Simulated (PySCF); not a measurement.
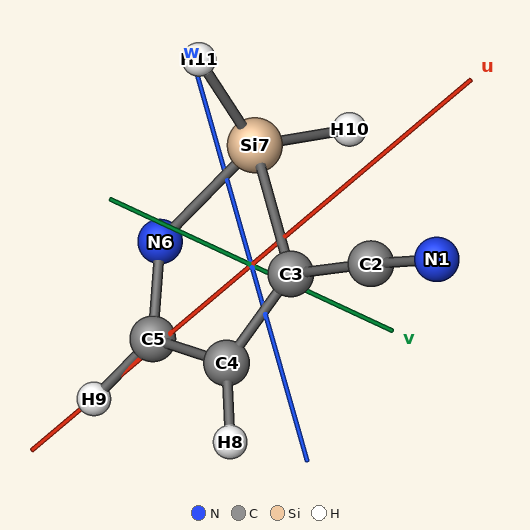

The lines u, v and w are the principal axes of the g tensor. State: charge +1, doublet. Computed geometry: GFN2-xTB optimisation. No frequency run is at hand to confirm it as a minimum. Method: UKS B3LYP, pcH-1 on C H N Si, non-relativistic, mean-field spin-orbit, GIAO (PySCF 2.14.0).

**Along which axis does g lie farthest from the free-electron value?**

Along w (nearly parallel to the C3–Si7 bond): the shift is 3903 ppm.

Give the principal values and shifts.

| axis | g | shift (ppm) |
| --- | --- | --- |
| u | 2.00172 | −598 |
| v | 2.00486 | 2541 |
| w | 2.00622 | 3903 |

The geometry is semi-empirical. Around Si such bond lengths and angles can be off by a tenth of an ångström or more and by several degrees, and values that hang on the shape move with them.

Time and hardware: the PySCF run behind this (11 atoms in its input) took 56 s of wall time on one thread of Arm Neoverse V1, with a peak memory of 0.87 GiB. The host was shared with other jobs.
